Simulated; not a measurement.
# Amorphous Zn₀.₇₀Cd₀.₃₀Te₀.₄₇Se₀.₅₃: pair distribution functions

Amorphous Zn₀.₇₀Cd₀.₃₀Te₀.₄₇Se₀.₅₃ at 5.25 g/cm³. The cell comes from a melt at 2500 K, run with the Stillinger–Weber potential of Zhou and co-workers (2013) and cooled to 300 K at 10 K/ps, then annealed at 900 K for 20 ps. After that the atoms were relaxed with r²SCAN in the fixed cell. g(r) compares the number of pairs at each distance with that of a uniform spread of atoms, here smoothed by 0.07 Å. Other pairs aren't drawn.

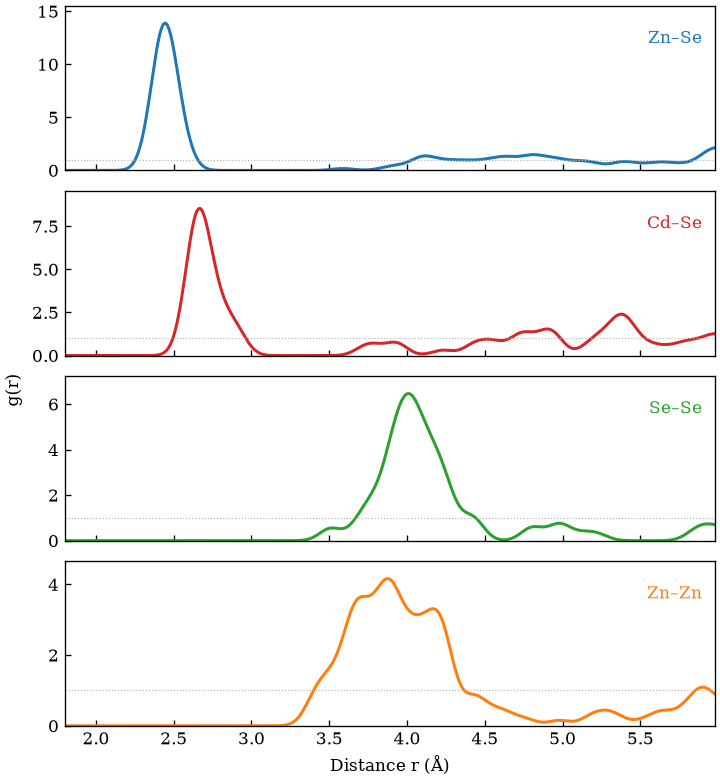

The Zn–Se bonds average 2.46 Å, with a spread of 0.05 Å, and no Zn–Se pair lies between 2.60 and 3.58 Å, so neighbours can be counted without a choice of cutoff: 2.14 for each Zn atom on average. Its Te neighbours aren't counted here. g(r) of Cd–Se peaks at 2.7 Å. Counted to 3.4 Å, a Cd atom has 1.9 Se neighbours on average. Its Te neighbours aren't counted here. Beyond 6.0 Å, half the width of the box, the cell's own copies would show.

Unless a measurement is named, the values are calculated.

Cost of the run (relaxation of atoms, r2SCAN, Zn21Cd9Te14Se16, 60 atoms, k-mesh 1×1×1, cutoff 500 eV): 45 min of wall time on 4 threads of Arm Neoverse V1, shared host.
